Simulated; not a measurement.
# A GaN/AlN heterostructure: alignment and tunnelling, part 5 of 5

Aim: the band alignment of GaN/AlN and what a thin layer of the second crystal passes. The lead is GaN zinc blende(001) and the layer set into it AlN zinc blende(001), on a common net of side 3.217 Å (+0.0 % and +3.4 % against typed lattice constants near PBE's). Layer spacings come from each crystal relaxed along the normal on that net, and the joins take bond lengths estimated from both crystals. The first steps treat the bulk crystals alone. A measured valence offset exists (0.60 eV, GaN higher) and is compared at the end.

PBE DFT, plane waves, PAW files (the session's first sound run).

So far. Step 14 (T(E) with relaxed joins, stack GaN 16 / AlN 10, barrier …): At the listed wavevectors the lead's channels close after +0.06 eV and open again at +1.62 eV (grid energies). At +1.82 eV, 0.2 eV over the upper of these grid energies, the mean transmission is 0.013, and at -0.14 eV it is 0.13. In the worse lead the potential repeats within 0.4 meV, which the program lets pass. Step 15 (Band offsets on the relaxed joins): The valence offset is -0.50 eV.

### Step 16. A check of the settings

This step: PBE DFT, plane waves, PAW files; ballistic transmission by layer matching, the first crystal as both leads; changed: scf.occupations.method = "methfessel_paxton", scf.occupations.width = 0.3.

System of this step: GaN (16) / AlN (2). The cell holds 18 atoms: 8 Ga, 9 N and 1 Al. Its edges and angles: a = 3.217 Å, b = 3.217 Å, c = 20.435 Å, α = 85.5°, β = 85.5°, γ = 90.0°. Regions: 0: GaN, 16 atoms (8 Ga and 8 N); 1: AlN, 2 atoms (1 Al and 1 N). The structure's axis is c.

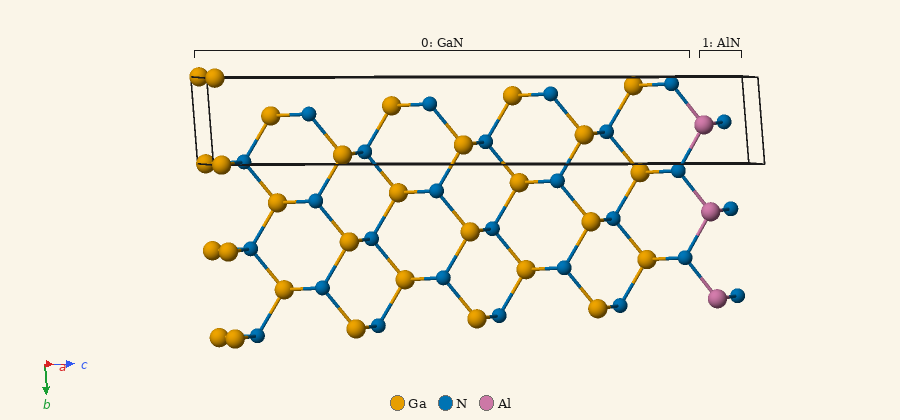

The cell of this step (gallium orange, nitrogen blue, aluminium pink). Bonds to atoms that aren't drawn are left out. 1×3×1 cells are drawn. Some periodic images of atoms are drawn too.

This run repeats an earlier one, its twin (the barrier run, GaN 16 / AlN 2), with two settings changed (scf.occupations.method, scf.occupations.width; files written aside). It is meant to test how much rests on the smearing. Where the input is shown as a difference, that is against the step before, not the twin.

Input file input.yaml:

```yaml
crystal:
  lattice:
    - [3.217, 0.0, 0.0]
    - [0.0, 3.217, 0.0]
    - [1.6085, 1.6085, 20.3078702485]
  atoms:
    - { symbol: Ga, position: [0.0, 0.0, 0.0] }
    - { symbol: "N", position: [0.4720096876, -0.0279903124, 0.0559806247] }
    - { symbol: Ga, position: [0.4440193753, 0.4440193753, 0.1119612494] }
    - { symbol: "N", position: [-0.0839709371, 0.4160290629, 0.1679418741] }
    - { symbol: Ga, position: [-0.1119612494, -0.1119612494, 0.2239224989] }
    - { symbol: "N", position: [0.3600484382, -0.1399515618, 0.2799031236] }
    - { symbol: Ga, position: [0.3320581259, 0.3320581259, 0.3358837483] }
    - { symbol: "N", position: [-0.1959321865, 0.3040678135, 0.391864373] }
    - { symbol: Ga, position: [-0.2239224989, -0.2239224989, 0.4478449977] }
    - { symbol: "N", position: [0.2480871888, -0.2519128112, 0.5038256224] }
    - { symbol: Ga, position: [0.2200968764, 0.2200968764, 0.5598062471] }
    - { symbol: "N", position: [-0.3078934359, 0.1921065641, 0.6157868719] }
    - { symbol: Ga, position: [-0.3358837483, -0.3358837483, 0.6717674966] }
    - { symbol: "N", position: [0.1361259394, -0.3638740606, 0.7277481213] }
    - { symbol: Ga, position: [0.108135627, 0.108135627, 0.783728746] }
    - { symbol: "N", position: [-0.4198546854, 0.0801453146, 0.8397093707] }
    - { symbol: Al, position: [-0.4466758072, -0.4466758072, 0.8933516144] }
    - { symbol: "N", position: [0.0272577678, -0.4727422322, 0.9454844645] }
kpoints:
  mp_grid: { grid: [8, 8, 1] }
scf:
  occupations: { method: methfessel_paxton, width: 0.3 }
  max_iter: 120
hamiltonian:
  xc: pbe
output:
  eigenvalues: true
  transmission:
    leads: [[7, 9]]
    kpoints: [[0.0, 0.0]]
    e_range: [-1.5, 3.5]
    de: 0.06
  write_potential: true
  write_density: true
  volumetric_format: npy
```

Started as:

```bash
$ dft run input.yaml --threads 4 --pin off --max-ram 16384MiB --backend cpu --events-out ev --progress --plain --runs-dir out
```

Numbers of over 12 decimals in the logs are rounded to 6 here.

Output:

```text
[...]
Crystal: 18 atoms, lattice volume = 210.168 Å³
Basis set: ecut = 420 eV, 4079 PW (Γ)
Bands: 94, of which v1, the nominal top of the filled ones, is band 76 counted from 1 (75 counted from 0)
Symmetry: 1 space group operations
k-points: 34 of 64 (time reversal used)
[...]
SCF iter   1: F=—  HF=-34267.420930 eV  |F-HF|=—  |Δ(HF+E_count)|=         —  Δρ=8.22e-4  dr2=4.20e-3  ethr=1.77e-3  ⟨swp⟩=6.3  Hψ=11561  notcnv=0
[...]
SCF iter   7: F=-34267.422250 eV  HF=-34267.422250 eV  |F-HF|=1.89e-8  |Δ(HF+E_count)|=   1.57e-8  S|Δr|=    0.00e0  Δρ=2.69e-6  dr2=3.05e-8  ethr=6.58e-11  ⟨swp⟩=8.2  Hψ=11830  notcnv=0
SCF 1 converged in 7 iterations: F = -34267.422250 eV  dr2 = 3.05e-8
[...]
transmission: 3 of 26 steps passed
transmission: 7 of 26 steps passed
[...]
transmission: 26 of 26 steps passed
SCF converged after 7 iterations
Stability not checked: this state was not tested for a lower state beside it, because cold or Methfessel-Paxton smearing, or corrected tetrahedra, fill the levels in a way that the test cannot read (fill_not_monotonic; see scf.lower_state_search)
Free energy (F): -34267.422250 eV
[...]
Internal energy: -34267.422276 eV  (E = F + TS)
E sigma→0 (E₀):  -34267.422257 eV
Entropy (-TS):   0.000026 eV (0.001 meV/atom)
Fermi energy:    9.883609 eV
Step filling:    the computed levels leave a gap of 1.7117 eV = 5.7 smearing widths at the electron count; against every level under it full and every level over it empty, smearing changes F+E_penalty+E_count by +1.45e-3 meV and its σ→0 estimate by -4.93e-3 meV
[...]
--- Band table (eV; the first three rows and the last of 34) ---
  k-point 0: bands = [... 72 lower, 8.6759, 8.9638, 8.9817, 8.9835, 10.6952, 11.9032, 12.0810, 12.3352, ... 14 higher]
  k-point 1: bands = [... 72 lower, 8.6693, 8.7264, 8.7941, 8.9407, 11.5837, 12.2240, 12.4536, 12.8546, ... 14 higher]
  k-point 2: bands = [... 72 lower, 8.4339, 8.5010, 8.6093, 8.7925, 12.8106, 12.8992, 13.0973, 13.6804, ... 14 higher]
  k-point 33: bands = [... 72 lower, 6.3528, 6.3615, 6.4573, 6.4644, 12.2572, 12.4713, 12.6610, 13.2269, ... 14 higher]
--- Transmission ---
  basis      : 89 plane waves across, 26 finite elements along
  points     : 1, as listed
[...]
channels       : 0.000000e0 a spin
[...]
slowest decay  : 0.1192 /Å at (0.0000, 0.0000)
  junction   : crystal 0 to crystal 0, 9.15 to 27.19 Å
    transmission   : 0.000000e0 a spin
[...]
```

Wall time 24 s (4 threads of Arm Neoverse V1, shared host); peak memory 1 GiB; 95 s of CPU time.

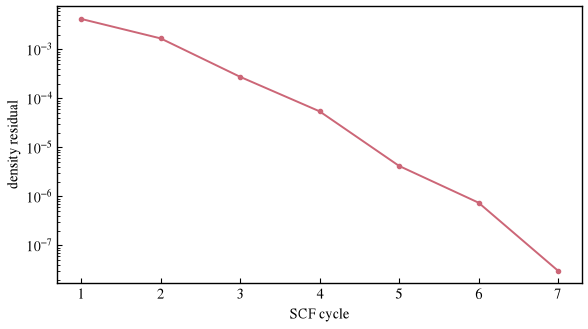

Residual by cycle in this run.

The run finished with changed settings (scf.occupations.method = "methfessel_paxton" and scf.occupations.width = 0.3); it serves as a test.

The two runs compared:

```csv
quantity,this run,sound run,difference
free energy (eV),-34267.42,-34267.42,1.5e-6
Fermi energy (eV),9.8836,8.9835,0.900
```

### Step 17. A check of the settings

This step: PBE DFT, plane waves, PAW files; ballistic transmission by layer matching, the first crystal as both leads; changed: accuracy = "low".

This run repeats an earlier one, its twin (the barrier run, GaN 16 / AlN 2), with one setting changed (accuracy; files written aside). It is meant to test how the run responds. Where the input is shown as a difference, that is against the step before, not the twin.

input.yaml: that of step 16 with these lines changed.

```diff
@@ -27,3 +27,3 @@
 scf:
-  occupations: { method: methfessel_paxton, width: 0.3 }
+  occupations: { method: fixed }
   max_iter: 120
@@ -41 +41,2 @@
   volumetric_format: npy
+accuracy: low
```

Output:

```text
[...]
Crystal: 18 atoms, lattice volume = 210.168 Å³
Basis set: ecut = 420 eV, 4079 PW (Γ)
Bands: 94, of which v1, the nominal top of the filled ones, is band 76 counted from 1 (75 counted from 0)
Symmetry: 1 space group operations
k-points: 34 of 64 (time reversal used)
[...]
SCF iter   1: F=—  HF=-34267.420965 eV  |F-HF|=—  |Δ(HF+E_count)|=         —  Δρ=8.11e-4  dr2=4.01e-3  ethr=1.77e-3  ⟨swp⟩=4.9  Hψ=9997  notcnv=0  defer=523
[...]
SCF iter   7: F=-34267.422252 eV  HF=-34267.422252 eV  |F-HF|=6.62e-9  |Δ(HF+E_count)|=   2.25e-7  Δρ=3.70e-6  dr2=2.63e-8  ethr=6.58e-11  ⟨swp⟩=11.5  Hψ=12869  notcnv=0
SCF 1 converged in 7 iterations: F = -34267.422252 eV  dr2 = 2.63e-8
[...]
transmission: 3 of 26 steps passed
transmission: 7 of 26 steps passed
[...]
transmission: 26 of 26 steps passed
SCF converged after 7 iterations
Free energy (F): -34267.422252 eV
[...]
Internal energy: -34267.422252 eV  (E = F + TS)
E sigma→0 (E₀):  -34267.422252 eV
Fermi energy:    8.983503 eV
[...]
--- Band table (eV; the first three rows and the last of 34) ---
  k-point 0: bands = [... 72 lower, 8.6759, 8.9639, 8.9818, 8.9835, 10.6952, 11.9032, 12.0810, 12.3352, ... 14 higher]
  k-point 1: bands = [... 72 lower, 8.6693, 8.7264, 8.7942, 8.9407, 11.5837, 12.2240, 12.4536, 12.8546, ... 14 higher]
  k-point 2: bands = [... 72 lower, 8.4339, 8.5010, 8.6092, 8.7926, 12.8107, 12.8992, 13.0973, 13.6804, ... 14 higher]
  k-point 33: bands = [... 72 lower, 6.3528, 6.3614, 6.4573, 6.4644, 12.2572, 12.4713, 12.6611, 13.2269, ... 14 higher]
--- Transmission ---
  basis      : 89 plane waves across, 26 finite elements along
  points     : 1, as listed
[...]
channels       : 0.000000e0 a spin
[...]
slowest decay  : 0.1198 /Å at (0.0000, 0.0000)
  junction   : crystal 0 to crystal 0, 9.15 to 27.19 Å
    transmission   : 0.000000e0 a spin
[...]
```

The job ended after 23 s (4 threads; peak memory 1 GiB).

This number moved little. The energy agrees with the twin's within 2e-6 eV and the result to the printed digits, after as many cycles: the change makes no difference here.

### Step 18. Summary of results

```json
{"valence-band offset (barrier less lead)": "-0.723 eV", "conduction-band offset (barrier less lead)": "0.703 eV", "valence-band offset, relaxed joins": "-0.504 eV", "conduction-band offset, relaxed joins": "0.922 eV"}
```

What this shows: On joins as laid the valence offset is -0.72 eV and the conduction offset +0.70 eV. The second crystal's gap straddles the lead's (type I), so it is a barrier for electrons and for holes. Relaxing the joins moves the cell's gap from 1.89 to 1.90 eV. The offsets join the lowest edges, whatever their valley, so carriers of one wavevector can meet a higher barrier. On relaxed joins the offsets are -0.50 and +0.92 eV, of the same type. Experiment puts the valence edge of GaN 0.60 ± 0.24 eV above that of AlN (photoemission on the polar wurtzite face, quoted from earlier work; Band offsets of non-polar A-plane GaN/AlN and AlN/GaN heterostructures measured by X-ray photoemission spectroscopy, 2014). This run gives +0.50 eV, within 0.1 eV of it. Strain and layer thickness needn't match the sample's. A semilocal functional narrows gaps, and that error enters the offsets. The transmission is the mean over the listed wavevectors alone, without spin-orbit coupling.

[Logs are printed without paths, hosts, clocks, repeated set-up lines and the standing remarks that a program may print on its own settings, such as how far it seeks lower states.]

[Hosts, paths, dates, database ids (printed as entryN), source tags and the programs' standing remarks are cut or masked in the printed files.]
